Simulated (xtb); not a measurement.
**Property calculation, with input and output: SiHClOF2**

The run: property calculation of SiHClOF2, SMILES O[Si](F)(F)Cl. Method and program: GFN1-xTB (xtb 6.7.1).

The geometry was optimised with GFN2-xTB.

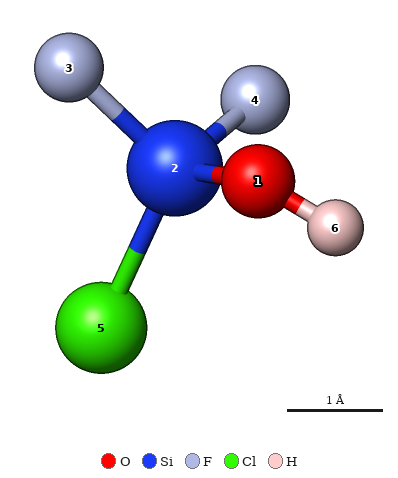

Fig. 1: The input geometry (ball-and-stick view, seen at a tilt; atoms are numbered from 1 in the order of the input). Bond lengths as drawn: Cl–Si 1.98 Å, F–Si 1.58 to 1.59 Å, H–O 0.95 Å and O–Si 1.60 Å.

## Input (geo.gen)
```
6 C
 O Si F Cl H
   1  1     -0.78536200      0.09346900      0.99148700
   2  2      0.31245900     -0.09188000     -0.15561500
   3  3      1.56547300     -0.69960300      0.59673700
   4  3     -0.13137500     -1.25099900     -1.15698900
   5  4      0.77410900      1.53720400     -1.17240200
   6  5     -1.69320300      0.34781100      0.85058300
```

Run on 1 thread of Intel Xeon @ 2.50GHz (Skylake/Cascade Lake), 160 GiB of memory available, shared host.

Command:
```bash
xtb geo.gen --fod --gfn 1 --wbo --molden --chrg 0 --parallel 1 | tee run.log
```

## What the program printed
```
* xtb version 6.7.1
   ID    Z sym.   atoms
    1    8 O      1
    2   14 Si     2
    3    9 F      3, 4
    4   17 Cl     5
    5    1 H      6

           -------------------------------------------------
          |                Calculation Setup                |
           -------------------------------------------------

          program call               : xtb geo.gen --fod --gfn 1 --wbo --molden --chrg 0 --parallel 1
          coordinate file            : geo.gen
          omp threads                :                     1

           -------------------------------------------------
          |                 G F N 1 - x T B                 |
           -------------------------------------------------

      * Hamiltonian:
        H0-scaling (s, p, d)           1.850000    2.250000    2.000000
        zeta-weighting                 0.000000
      * Dispersion:
        s8                             2.400000
        a1                             0.630000
        a2                             5.000000
        s9                             0.000000
      * Repulsion:
        kExp                           1.500000
        rExp                           1.000000
      * Coulomb:
        alpha                          2.000000
        third order                    atomic
        anisotropic                    false
      * Halogen bond correction:
        rad-scale                      1.300000
        damping                        0.440000

          ...................................................
          :                      SETUP                      :
          :.................................................:
          :  # basis functions                  34          :
          :  # atomic orbitals                  32          :
          :  # shells                           14          :
          :  # electrons                        32          :
          :  # halogen bonds                     1          :
          :  max. iterations                   250          :
          :  Hamiltonian                  GFN1-xTB          :
          :  restarted?                      false          :
          :  GBSA solvation                  false          :
          :  PC potential                    false          :
          :  electronic temp.         5000.0000000     K    :
          :  accuracy                    1.0000000          :
          :  -> integral cutoff          0.2500000E+02      :
          :  -> integral neglect         0.1000000E-07      :
          :  -> SCF convergence          0.1000000E-05 Eh   :
          :  -> wf. convergence          0.2000000E-04 e    :
          :  Broyden damping             0.4000000          :
          :  net charge                          0          :
          :  unpaired electrons                  0          :
          ...................................................

 iter      E             dE          RMSdq      gap      omega  full diag
   1    -21.9836007 -0.219836E+02  0.838E+00    8.39       0.0  T
   2    -21.9920226 -0.842189E-02  0.487E+00    8.66       1.0  T
   3    -21.9886986  0.332399E-02  0.730E-01    8.57       1.0  T
   4    -21.9923303 -0.363169E-02  0.291E-01    8.62       1.0  T
   5    -21.9931855 -0.855213E-03  0.709E-02    8.58       1.0  T
   6    -21.9931902 -0.469205E-05  0.103E-02    8.60       3.9  T
   7    -21.9931911 -0.951094E-06  0.202E-03    8.60      20.3  T
   8    -21.9931912 -0.279422E-07  0.442E-04    8.60      92.3  T
   9    -21.9931912 -0.203363E-08  0.532E-05    8.60     767.4  T
  10    -21.9931912 -0.333600E-11  0.168E-06    8.60   24301.5  T

   *** convergence criteria satisfied after 10 iterations ***

         #    Occupation            Energy/Eh            Energy/eV
      -------------------------------------------------------------
         1        2.0000           -0.9235193             -25.1302
       ...           ...                  ...                  ...
        10        2.0000           -0.5384596             -14.6522
        11        2.0000           -0.5295127             -14.4088
        12        2.0000           -0.5185946             -14.1117
        13        2.0000           -0.5135925             -13.9756
        14        2.0000           -0.4977686             -13.5450
        15        1.9999           -0.4789063             -13.0317
        16        1.9999           -0.4775259             -12.9941 (HOMO)
        17        0.0001           -0.1616081              -4.3976 (LUMO)
        18        0.0000           -0.1134543              -3.0872
        19        0.0000           -0.1004444              -2.7332
        20        0.0000           -0.0875520              -2.3824
        21        0.0000           -0.0538809              -1.4662
       ...           ...                  ...                  ...
        32                          1.2880774              35.0504
      -------------------------------------------------------------
                  HL-Gap            0.3159178 Eh            8.5966 eV
             Fermi-level           -0.3130626 Eh           -8.5189 eV

 SCC (total)                   0 d,  0 h,  0 min,  0.016 sec
 SCC setup                      ...        0 min,  0.000 sec (  0.815%)
 Dispersion                     ...        0 min,  0.000 sec (  0.244%)
 classical contributions        ...        0 min,  0.000 sec (  0.209%)
 integral evaluation            ...        0 min,  0.004 sec ( 24.993%)
 iterations                     ...        0 min,  0.004 sec ( 27.713%)
 molecular gradient             ...        0 min,  0.007 sec ( 44.205%)
 printout                       ...        0 min,  0.000 sec (  1.721%)

         :::::::::::::::::::::::::::::::::::::::::::::::::::::
         ::                     SUMMARY                     ::
         :::::::::::::::::::::::::::::::::::::::::::::::::::::
         :: total energy             -21.909928664346 Eh    ::
         :: gradient norm              0.031814604826 Eh/a0 ::
         :: HOMO-LUMO gap              8.596560580049 eV    ::
         ::.................................................::
         :: SCC energy               -21.993191168946 Eh    ::
         :: -> electrostatic           0.060588925780 Eh    ::
         :: repulsion energy           0.084985849095 Eh    ::
         :: dispersion energy         -0.001723344495 Eh    ::
         :: halogen bond corr.         0.000000000000 Eh    ::
         :: add. restraining           0.000000000000 Eh    ::
         :: total charge               0.000000001028 e     ::
         :::::::::::::::::::::::::::::::::::::::::::::::::::::

           -------------------------------------------------
          |                Property Printout                |
           -------------------------------------------------

    * Orbital Energies and Occupations

         #    Occupation            Energy/Eh            Energy/eV
      -------------------------------------------------------------
         1        2.0000           -0.9235193             -25.1302
       ...           ...                  ...                  ...
         4        2.0000           -0.7810402             -21.2532
         5        2.0000           -0.6397058             -17.4073
         6        2.0000           -0.5832436             -15.8709
         7        2.0000           -0.5667426             -15.4219
         8        2.0000           -0.5560467             -15.1308
         9        2.0000           -0.5455275             -14.8446
        10        2.0000           -0.5384596             -14.6522
        11        2.0000           -0.5295127             -14.4088
        12        2.0000           -0.5185946             -14.1117
        13        2.0000           -0.5135925             -13.9756
        14        2.0000           -0.4977686             -13.5450
        15        1.9999           -0.4789063             -13.0317
        16        1.9999           -0.4775259             -12.9941 (HOMO)
        17        0.0001           -0.1616081              -4.3976 (LUMO)
        18        0.0000           -0.1134543              -3.0872
        19        0.0000           -0.1004444              -2.7332
        20        0.0000           -0.0875520              -2.3824
        21        0.0000           -0.0538809              -1.4662
        22        0.0000           -0.0536545              -1.4600
        23                          0.0262360               0.7139
        24                          0.0350357               0.9534
        25                          0.0571132               1.5541
        26                          0.0726478               1.9768
        27                          0.2763686               7.5204
       ...                                ...                  ...
        32                          1.2880774              35.0504
      -------------------------------------------------------------
                  HL-Gap            0.3159178 Eh            8.5966 eV
             Fermi-level           -0.3130626 Eh           -8.5189 eV

  Mulliken/CM5 charges         n(s)   n(p)   n(d)
     1O    -0.48313 -0.65738   1.632  4.851  0.000
     2Si    0.62525  0.51734   0.799  1.265  1.310
     3F    -0.22271 -0.19900   1.751  5.472  0.000
     4F    -0.24326 -0.22070   1.756  5.488  0.000
     5Cl   -0.04661  0.00760   1.884  5.176 -0.013
     6H     0.37046  0.55213   0.630  0.000  0.000

NFOD :     0.0003

 Loewdin FODpop      n(s)   n(p)   n(d)
     1O     0.0000   0.000  0.000  0.000
     2Si    0.0000   0.000  0.000  0.000
     3F     0.0000   0.000  0.000  0.000
     4F     0.0000   0.000  0.000  0.000
     5Cl    0.0001   0.000  0.000  0.000
     6H     0.0001   0.000  0.000  0.000

Wiberg/Mayer (AO) data.
largest (>0.10) Wiberg bond orders for each atom

 ---------------------------------------------------------------------------
     #   Z sym  total        # sym  WBO       # sym  WBO       # sym  WBO
 ---------------------------------------------------------------------------
     1   8 O    2.274 --     2 Si   1.363     6 H    0.831
     2  14 Si   5.219 --     5 Cl   1.397     1 O    1.363     3 F    1.237
                             4 F    1.198
     3   9 F    1.320 --     2 Si   1.237
     4   9 F    1.288 --     2 Si   1.198
     5  17 Cl   1.501 --     2 Si   1.397
     6   1 H    0.867 --     1 O    0.831
 ---------------------------------------------------------------------------

Topologies differ in total number of bonds
Writing topology from bond orders to xtbtopo.mol

MOs/occ written to file <molden.input>

 dipole moment from electron density (au)
     X       Y       Z
  -1.0707   0.6758  -0.0569  total (Debye):    3.221

 cube_pthr     :   0.050
 cube_step     :   0.400
 cube_boundoffset     :   3.000
 non-zero P (%):   0.000   nmat:       0
 Grid Boundaries (x y z) :
   5.9583152254879348        5.9048945576710397        4.8736388861215465
  -6.1996899433857031       -5.3640454921740464       -5.2155186879572533
 Total # of points       23374
 writing fod.cub
 N    (numint) :  0.000
cpu  time for cube

           -------------------------------------------------
          | TOTAL ENERGY              -21.909928664346 Eh   |
          | GRADIENT NORM               0.031814604826 Eh/α |
          | HOMO-LUMO GAP               8.596560580049 eV   |
           -------------------------------------------------

------------------------------------------------------------------------
------------------------------------------------------------------------
 total:
 *  cpu-time:     0 d,  0 h,  0 min,  0.066 sec
 * ratio c/w:     0.990 speedup
 SCF:
 *  cpu-time:     0 d,  0 h,  0 min,  0.016 sec
 * ratio c/w:     0.994 speedup
```

## File fod
```
0.00001577
    0.00003867
    0.00001563
    0.00001883
    0.00014049
    0.00007365
```

## Standard error
```
normal termination of xtb
```

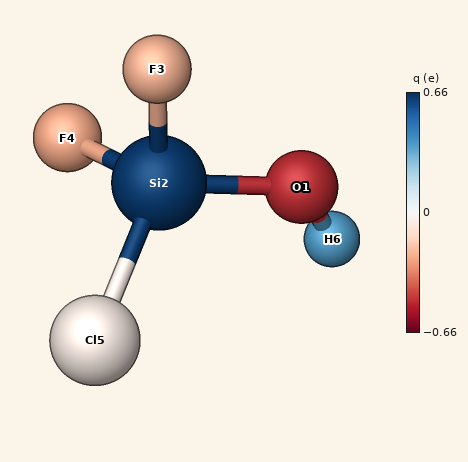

Fig. 2: Mulliken charges, as the colour of each atom (ball-and-stick view, seen at a tilt; atoms are numbered from 1 in the order of the input). By element: O −0.48, Si +0.63, F −0.24 to −0.22, Cl −0.05 and H +0.37 e.

## Key numbers

```tsv
quantity	value
outcome	converged
electrons treated	32
total energy	−21.909929 hartree
dispersion energy	−0.001723 hartree
basis functions	34
HOMO	−12.99 eV
LUMO	−4.40 eV
dipole moment	3.22 D
peak memory	0.07 GiB
```
